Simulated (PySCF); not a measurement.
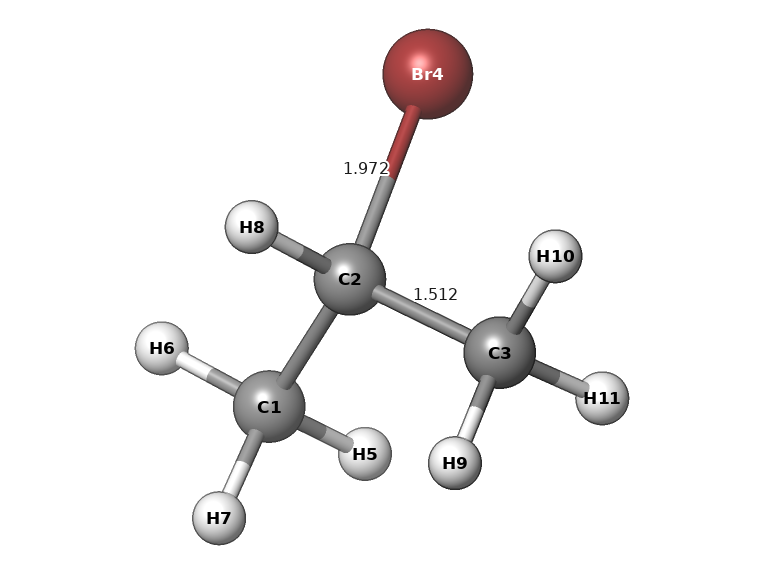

Bond lengths are marked in Å; every bond is drawn as one stick. Computed geometry: PBE0-D3(BJ)/def2-SVP optimisation. No frequency run is at hand to confirm it as a minimum.

### Which of the marked bonds are single, double, triple or aromatic?

C2–C3 single; C2–Br4 single.

### Give the structure as SMILES.

CC(C)Br

Time and hardware: the PBE0-D3(BJ)/def2-SVP geometry optimisation behind this (11 atoms in its input) needed 12 s on one thread (processor not recorded).
